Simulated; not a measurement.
## CH5AlO: geometry relaxation

CH5AlO, computed with HF/STO-3G, RHF.

The geometry comes from this level: PBE0-D4/def2-TZVP. Figures and captions count atoms from 1; the log counts them from 0 in places.

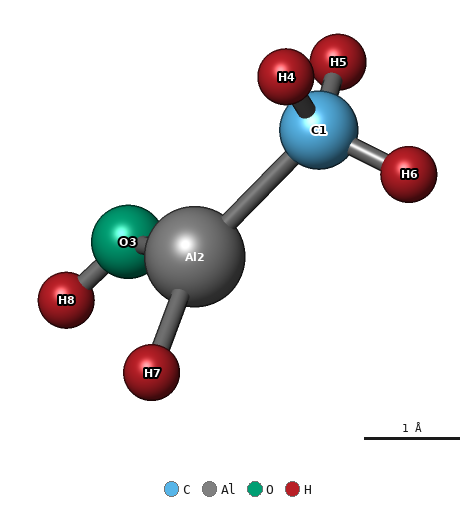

Fig. 1: The starting structure (ball-and-stick view, seen at a tilt; atoms are numbered from 1 in the order of the input). Sticks mark near contacts.

**Results in brief**

| quantity | value |
| --- | --- |
| outcome | converged |
| total energy | −353.219632 hartree |
| basis functions | 24 |
| largest force | 0.002 eV/Å |
| SCF solution under orbital rotations | stable |
| HOMO | −8.92 eV |
| LUMO | 9.69 eV |
| dipole moment | 1.37 D |
| hardware | 1 thread of AMD EPYC (Zen 5), 16 GiB of memory available, shared host |
| wall time | 2.6 s |
| peak memory | 0.12 GiB |

**Input**
```yaml
crystal:
  periodic: [false, false, false]
  atoms:
    - symbol: C
      position_ang: [-0.777900, 0.982200, -0.070900]
    - symbol: Al
      position_ang: [0.579700, -0.394200, -0.239900]
    - symbol: O
      position_ang: [0.544600, -1.676400, 0.876800]
    - symbol: H
      position_ang: [-0.325100, 1.954500, 0.149300]
    - symbol: H
      position_ang: [-1.491400, 0.755400, 0.724300]
    - symbol: H
      position_ang: [-1.335700, 1.105000, -1.004800]
    - symbol: H
      position_ang: [1.716800, -0.394500, -1.350200]
    - symbol: H
      position_ang: [1.181200, -2.389100, 0.859500]
basis:
  gaussian:
    orbitals: STO-3G
relax:
  f_tol: 0.002
hamiltonian:
  xc: hf
output: {orbitals: {seedname: orbitals}}
```

Launched with:
```bash
dft run run.yaml --threads 1 --pin off --max-ram 3480MiB --events-out events.jsonl --progress --plain --runs-dir runs
```

**The program's output**
```
The last accepted step is kept in runs//last_step.txt (removed where the run ends without a failure and the disk answers)
Functional definition: HF
  name "HF"
  exchange = exact_x
  correlation = 0
325 factors; integrals over basis functions are off by at most 1.6e-5 eV
mean field evaluation 1: about -9609.1068 eV, gradient 2.4e1 eV
mean field evaluation 2: about -9609.1477 eV, gradient 2.4e1 eV
mean field evaluation 4: about -9611.2648 eV, gradient 1.3e0 eV
mean field evaluation 8: about -9611.2726 eV, gradient 9.7e-6 eV
mean field -9611.27263891 eV, -353.2077547255 hartree, gradient 3.6e-5 eV, S^2 0.000000; 0 other end points of the search recorded, 0 dependent functions left out
the calculation of the forces begins
reference -9611.27263891 eV, -353.2077547255 hartree; 16, 16 occupied and 8, 8 virtual orbitals, 325 factors
relax step   1: F+E_penalty+E_count = -9611.27263891 eV  Δ(F+E_penalty+E_count) = +0.000e0 eV  max|allowed force component| = 2.462e0 eV/Å  Δτ_max = 0.0000 Å  (26 SCF iters, accepted)
these checks for a lower state are left out or cut short: starts, cluster_reference, orbital_swaps, neighbouring_geometries, increment
325 factors; integrals over basis functions are off by at most 1.8e-5 eV
mean field evaluation 16: about -9611.5405 eV, gradient 1.6e-5 eV
mean field -9611.54054057 eV, -353.2175999298 hartree, gradient 1.6e-5 eV, S^2 0.000000; 0 other end points of the search recorded, 0 dependent functions left out
[... from here on the field's lines of each further geometry are left out, up to the last ...]
relax step   2: F+E_penalty+E_count = -9611.54054057 eV  Δ(F+E_penalty+E_count) = -2.679e-1 eV  max|allowed force component| = 1.071e0 eV/Å  Δτ_max = 0.1482 Å  (22 SCF iters, accepted)
relax step   3: F+E_penalty+E_count = -9611.58286103 eV  Δ(F+E_penalty+E_count) = -4.232e-2 eV  max|allowed force component| = 2.532e-1 eV/Å  Δτ_max = 0.0287 Å  (23 SCF iters, accepted)
relax step   4: F+E_penalty+E_count = -9611.59390755 eV  Δ(F+E_penalty+E_count) = -1.105e-2 eV  max|allowed force component| = 1.752e-1 eV/Å  Δτ_max = 0.0474 Å  (23 SCF iters, accepted)
relax step   5: F+E_penalty+E_count = -9611.59556780 eV  Δ(F+E_penalty+E_count) = -1.660e-3 eV  max|allowed force component| = 5.663e-2 eV/Å  Δτ_max = 0.0158 Å  (24 SCF iters, accepted)
relax step   6: F+E_penalty+E_count = -9611.59578723 eV  Δ(F+E_penalty+E_count) = -2.194e-4 eV  max|allowed force component| = 2.017e-2 eV/Å  Δτ_max = 0.0058 Å  (25 SCF iters, accepted)
relax step   7: F+E_penalty+E_count = -9611.59581526 eV  Δ(F+E_penalty+E_count) = -2.802e-5 eV  max|allowed force component| = 4.017e-3 eV/Å  Δτ_max = 0.0033 Å  (24 SCF iters, accepted)
relax step   8: F+E_penalty+E_count = -9611.59582163 eV  Δ(F+E_penalty+E_count) = -6.374e-6 eV  max|allowed force component| = 8.983e-4 eV/Å  Δτ_max = 0.0031 Å  (24 SCF iters, accepted)
relax step   9: F+E_penalty+E_count = -9611.59582667 eV  Δ(F+E_penalty+E_count) = -5.036e-6 eV  max|allowed force component| = 4.371e-3 eV/Å  Δτ_max = 0.0061 Å  (25 SCF iters, accepted)
relax step  10: F+E_penalty+E_count = -9611.59582619 eV  Δ(F+E_penalty+E_count) = +4.803e-7 eV  max|allowed force component| = 1.137e-2 eV/Å  Δτ_max = 0.0131 Å  (24 SCF iters, rejected (line search))
relax step  11: F+E_penalty+E_count = -9611.59583301 eV  Δ(F+E_penalty+E_count) = -6.340e-6 eV  max|allowed force component| = 3.772e-3 eV/Å  Δτ_max = 0.0064 Å  (24 SCF iters, accepted)
relax step  12: F+E_penalty+E_count = -9611.59583694 eV  Δ(F+E_penalty+E_count) = -3.929e-6 eV  max|allowed force component| = 5.326e-3 eV/Å  Δτ_max = 0.0115 Å  (24 SCF iters, accepted)
relax step  13: F+E_penalty+E_count = -9611.59583754 eV  Δ(F+E_penalty+E_count) = -6.093e-7 eV  max|allowed force component| = 3.611e-3 eV/Å  Δτ_max = 0.0011 Å  (25 SCF iters, accepted)
the calculation of the forces begins
reference -9611.59583823 eV, -353.2196320813 hartree; 16, 16 occupied and 8, 8 virtual orbitals, 325 factors
relax step  14: F+E_penalty+E_count = -9611.59583823 eV  Δ(F+E_penalty+E_count) = -6.849e-7 eV  max|allowed force component| = 1.377e-3 eV/Å  Δτ_max = 0.0006 Å  (25 SCF iters, accepted)
```

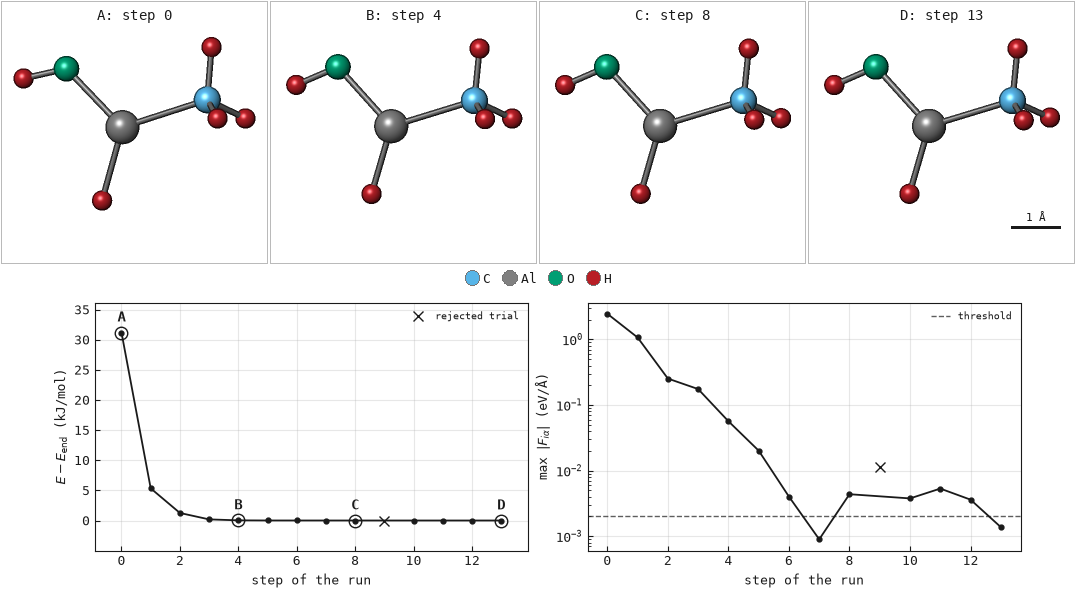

Fig. 2: Frames of the relaxation (ball-and-stick view, seen at a tilt) above the curves, on which the letters mark them (the first geometry is step 0 here and step 1 in the log).

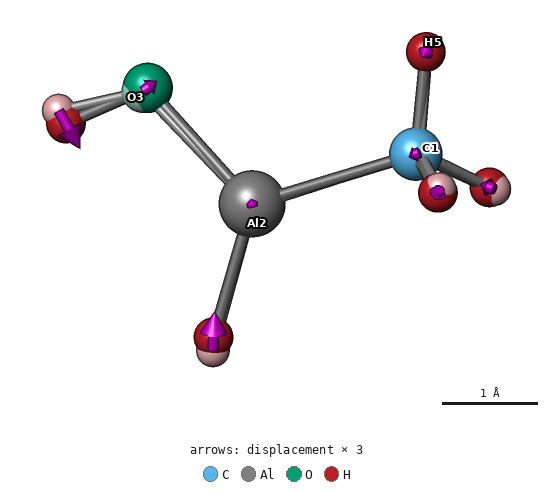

Fig. 3: Start (faint) and end (solid) with the displacements as pink arrows, magnified 3 times (ball-and-stick view, seen at a tilt). The two geometries are laid on each other by the best rigid fit. Over 13 geometry steps the energy falls by 31.2 kJ/mol. The largest force component goes from 2.5 to 0.0014 eV/Å. The line search rejected the trial step at point 9 (counted from 0) and went back. The largest move after the best rigid fit is that of H8, 0.16 Å. Largest moves by element: H 0.16 Å, O 0.06 Å, C 0.04 Å, Al 0.03 Å. Distances before and after: Al2–H7 1.589 → 1.474 Å, C1–Al2 1.941 → 1.893 Å, O3–H8 0.956 → 0.984 Å, Al2–O3 1.701 → 1.673 Å. Among the angles that change: Al2–O3–H8 122.5° → 110.7°. (Atoms are counted from 1 in the order of the input.)

```
325 factors; integrals over basis functions are off by at most 2.1e-5 eV
mean field -9611.59583823 eV, -353.2196320813 hartree, gradient 1.5e-5 eV, S^2 0.000000; 1 other end points of the search recorded, 0 dependent functions left out
the calculation of the forces begins
reference -9611.59583823 eV, -353.2196320813 hartree; 16, 16 occupied and 8, 8 virtual orbitals, 325 factors
Total energy: -9611.59583823 eV, -353.2196320813 hartree
Atom 0 at    -0.744687     0.954624    -0.077440 Å, force    -0.000397     0.000668     0.000103 eV/Å
Atom 1 at     0.570996    -0.399531    -0.212806 Å, force    -0.000205    -0.000772     0.000969 eV/Å
Atom 2 at     0.483636    -1.657987     0.885339 Å, force     0.000415     0.000995    -0.001377 eV/Å
Atom 3 at    -0.303317     1.926631     0.105872 Å, force    -0.000268    -0.000747    -0.000216 eV/Å
Atom 4 at    -1.448850     0.771129     0.723361 Å, force     0.000391     0.000026    -0.000404 eV/Å
Atom 5 at    -1.320546     1.048071    -0.990038 Å, force     0.000399    -0.000121     0.000544 eV/Å
Atom 6 at     1.646035    -0.394670    -1.220875 Å, force    -0.000095    -0.000040     0.000074 eV/Å
Atom 7 at     1.208933    -2.305366     0.730686 Å, force    -0.000240    -0.000010     0.000307 eV/Å
Dipole moment:     0.217630    -0.027144    -0.181437 e Å
```

**Trajectory as extended XYZ (Å, eV, eV/Å), 13 of the 14 frames kept, from step=1 to step=14**
```
8
Properties=species:S:1:pos:R:3:forces:R:3 step=1 energy=-9611.27264
C    -0.7779    0.9822   -0.0709    0.6462  -0.5048  -0.1592
Al    0.5797   -0.3942   -0.2399    1.4276  -0.7970  -0.7191
O     0.5446   -1.6764    0.8768   -1.8396   2.4616  -0.2880
H    -0.3251    1.9545    0.1493   -0.2633  -0.4518  -0.0310
H    -1.4914    0.7554    0.7243    0.2408   0.1820  -0.3604
H    -1.3357    1.1050   -1.0048    0.1799  -0.0794   0.4866
H     1.7168   -0.3945   -1.3502   -1.8168   0.0718   1.7139
H     1.1812   -2.3891    0.8595    1.4252  -0.8825  -0.6427
8
Properties=species:S:1:pos:R:3:forces:R:3 step=2 energy=-9611.54054
C    -0.7392    0.9520   -0.0817    0.0423  -0.0641   0.0108
Al    0.5890   -0.3907   -0.2500   -0.7876  -0.3587   1.0708
O     0.5130   -1.6310    0.8697   -0.3551   0.2397   0.1442
H    -0.3035    1.9184    0.1442   -0.0287  -0.0173  -0.0290
H    -1.4515    0.7357    0.7042    0.0172   0.0047  -0.0151
H    -1.3052    1.0732   -0.9978    0.0206   0.0265   0.0253
H     1.6038   -0.3725   -1.2569    0.8973  -0.0122  -0.8649
H     1.1858   -2.3423    0.8123    0.1939   0.1814  -0.3420
8
Properties=species:S:1:pos:R:3:forces:R:3 step=3 energy=-9611.58286
C    -0.7408    0.9490   -0.0777    0.0049   0.0195  -0.0230
Al    0.5815   -0.3954   -0.2388   -0.0694  -0.0447   0.1057
O     0.4998   -1.6273    0.8784   -0.1640  -0.1111   0.2532
H    -0.3050    1.9153    0.1439    0.0034   0.0119   0.0013
H    -1.4552    0.7382    0.7069    0.0000  -0.0104   0.0089
H    -1.3042    1.0717   -0.9943   -0.0078   0.0042  -0.0096
H     1.6270   -0.3864   -1.2665    0.1546  -0.0225  -0.1308
H     1.1891   -2.3222    0.7922    0.0783   0.1532  -0.2058
8
Properties=species:S:1:pos:R:3:forces:R:3 step=4 energy=-9611.59391
C    -0.7406    0.9526   -0.0818   -0.0804   0.0545   0.0343
Al    0.5736   -0.4024   -0.2244    0.0267   0.1603  -0.1685
O     0.4904   -1.6365    0.8926    0.0073  -0.1752   0.1394
H    -0.3087    1.9220    0.1390    0.0233  -0.0521   0.0040
H    -1.4512    0.7389    0.7068   -0.0022   0.0353  -0.0211
H    -1.3115    1.0779   -0.9946    0.0465  -0.0532   0.0156
H     1.6348   -0.4107   -1.2479   -0.0062  -0.0139   0.0186
H     1.2055   -2.2988    0.7543   -0.0150   0.0442  -0.0221
8
Properties=species:S:1:pos:R:3:forces:R:3 step=5 energy=-9611.59557
C    -0.7448    0.9537   -0.0777    0.0313  -0.0052  -0.0292
Al    0.5698   -0.4006   -0.2224   -0.0217  -0.0322   0.0566
O     0.4900   -1.6437    0.8949    0.0138   0.0172  -0.0285
H    -0.3039    1.9196    0.1355   -0.0002   0.0111   0.0029
H    -1.4599    0.7520    0.7085   -0.0108   0.0009   0.0093
H    -1.3066    1.0701   -0.9960   -0.0103   0.0048  -0.0065
H     1.6347   -0.4140   -1.2409   -0.0046   0.0124  -0.0078
H     1.2129   -2.2941    0.7422    0.0026  -0.0090   0.0031
8
Properties=species:S:1:pos:R:3:forces:R:3 step=6 energy=-9611.59579
C    -0.7449    0.9542   -0.0780   -0.0142   0.0116   0.0058
Al    0.5680   -0.4016   -0.2177    0.0101  -0.0202   0.0052
O     0.4930   -1.6480    0.8950    0.0046  -0.0058   0.0000
H    -0.3033    1.9207    0.1319    0.0030  -0.0005   0.0029
H    -1.4620    0.7575    0.7085    0.0082   0.0029  -0.0087
H    -1.3062    1.0690   -0.9971   -0.0008  -0.0051  -0.0025
H     1.6317   -0.4109   -1.2379   -0.0040   0.0079  -0.0019
H     1.2159   -2.2981    0.7394   -0.0070   0.0092  -0.0008
8
Properties=species:S:1:pos:R:3:forces:R:3 step=7 energy=-9611.59582
C    -0.7449    0.9544   -0.0780   -0.0020  -0.0033   0.0040
Al    0.5675   -0.4025   -0.2164    0.0032   0.0009  -0.0011
O     0.4930   -1.6496    0.8954   -0.0006   0.0003  -0.0008
H    -0.3022    1.9207    0.1309   -0.0015  -0.0006  -0.0037
H    -1.4621    0.7593    0.7084   -0.0006   0.0013  -0.0005
H    -1.3058    1.0673   -0.9976    0.0010   0.0032   0.0013
H     1.6303   -0.4079   -1.2375    0.0000  -0.0013   0.0009
H     1.2163   -2.2988    0.7388    0.0005  -0.0005  -0.0001
8
Properties=species:S:1:pos:R:3:forces:R:3 step=9 energy=-9611.59583
C    -0.7451    0.9543   -0.0776    0.0004   0.0039  -0.0044
Al    0.5686   -0.4016   -0.2154    0.0002   0.0005   0.0027
O     0.4901   -1.6525    0.8919   -0.0003  -0.0013  -0.0002
H    -0.3025    1.9226    0.1222    0.0007  -0.0012   0.0020
H    -1.4581    0.7636    0.7136    0.0010  -0.0007   0.0001
H    -1.3109    1.0613   -0.9950   -0.0005  -0.0029   0.0008
H     1.6359   -0.4038   -1.2316   -0.0006   0.0008  -0.0011
H     1.2141   -2.3010    0.7360   -0.0008   0.0009   0.0000
8
Properties=species:S:1:pos:R:3:forces:R:3 step=10 energy=-9611.59583 accepted=F
C    -0.7449    0.9545   -0.0772    0.0044   0.0114  -0.0064
Al    0.5711   -0.3995   -0.2129   -0.0093  -0.0069  -0.0016
O     0.4851   -1.6570    0.8865    0.0022   0.0030   0.0004
H    -0.3033    1.9259    0.1096   -0.0027  -0.0052   0.0033
H    -1.4516    0.7696    0.7211    0.0034  -0.0007  -0.0019
H    -1.3181    1.0514   -0.9913    0.0019  -0.0056   0.0047
H     1.6435   -0.3975   -1.2237    0.0010   0.0037   0.0016
H     1.2105   -2.3043    0.7319   -0.0009   0.0004  -0.0001
8
Properties=species:S:1:pos:R:3:forces:R:3 step=11 energy=-9611.59583
C    -0.7450    0.9544   -0.0775    0.0014   0.0038  -0.0035
Al    0.5696   -0.4008   -0.2143   -0.0016  -0.0002   0.0016
O     0.4877   -1.6546    0.8895    0.0001   0.0002  -0.0006
H    -0.3028    1.9241    0.1161   -0.0004  -0.0019   0.0013
H    -1.4547    0.7664    0.7172    0.0010  -0.0005  -0.0002
H    -1.3144    1.0564   -0.9932    0.0002  -0.0023   0.0015
H     1.6396   -0.4004   -1.2277   -0.0002   0.0007  -0.0003
H     1.2123   -2.3026    0.7340   -0.0004   0.0002   0.0001
8
Properties=species:S:1:pos:R:3:forces:R:3 step=12 energy=-9611.59584
C    -0.7448    0.9546   -0.0774   -0.0003   0.0051  -0.0022
Al    0.5711   -0.3995   -0.2127   -0.0014  -0.0019   0.0013
O     0.4834   -1.6583    0.8851    0.0006   0.0027  -0.0023
H    -0.3032    1.9268    0.1054   -0.0030  -0.0053  -0.0002
H    -1.4488    0.7714    0.7237    0.0025   0.0007  -0.0029
H    -1.3208    1.0478   -0.9900    0.0025  -0.0011   0.0051
H     1.6463   -0.3945   -1.2206   -0.0008   0.0002   0.0010
H     1.2089   -2.3055    0.7306    0.0000  -0.0004   0.0003
8
Properties=species:S:1:pos:R:3:forces:R:3 step=13 energy=-9611.59584
C    -0.7447    0.9546   -0.0774   -0.0002   0.0035  -0.0014
Al    0.5710   -0.3996   -0.2128   -0.0011  -0.0015   0.0011
O     0.4838   -1.6579    0.8855    0.0005   0.0021  -0.0019
H    -0.3032    1.9265    0.1064   -0.0020  -0.0036  -0.0002
H    -1.4493    0.7709    0.7231    0.0017   0.0004  -0.0019
H    -1.3202    1.0485   -0.9903    0.0017  -0.0008   0.0034
H     1.6457   -0.3950   -1.2213   -0.0005   0.0002   0.0007
H     1.2092   -2.3052    0.7309   -0.0001  -0.0003   0.0003
8
Properties=species:S:1:pos:R:3:forces:R:3 step=14 energy=-9611.59584
C    -0.7447    0.9546   -0.0774   -0.0004   0.0007   0.0001
Al    0.5710   -0.3995   -0.2128   -0.0002  -0.0008   0.0010
O     0.4836   -1.6580    0.8853    0.0004   0.0010  -0.0014
H    -0.3033    1.9266    0.1059   -0.0003  -0.0007  -0.0002
H    -1.4488    0.7711    0.7234    0.0004   0.0000  -0.0004
H    -1.3205    1.0481   -0.9900    0.0004  -0.0001   0.0005
H     1.6460   -0.3947   -1.2209   -0.0001   0.0000   0.0001
H     1.2089   -2.3054    0.7307   -0.0002   0.0000   0.0003
```

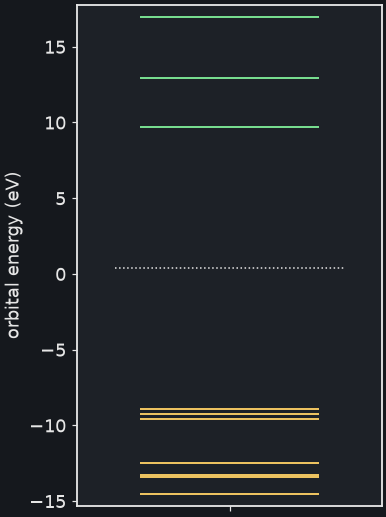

Fig. 4: Orbital energies near the frontier; the dotted line parts filled from empty levels, and levels within 0.02 eV of each other stand side by side. Highest filled −8.92 eV, lowest empty 9.69 eV, 18.61 eV apart.
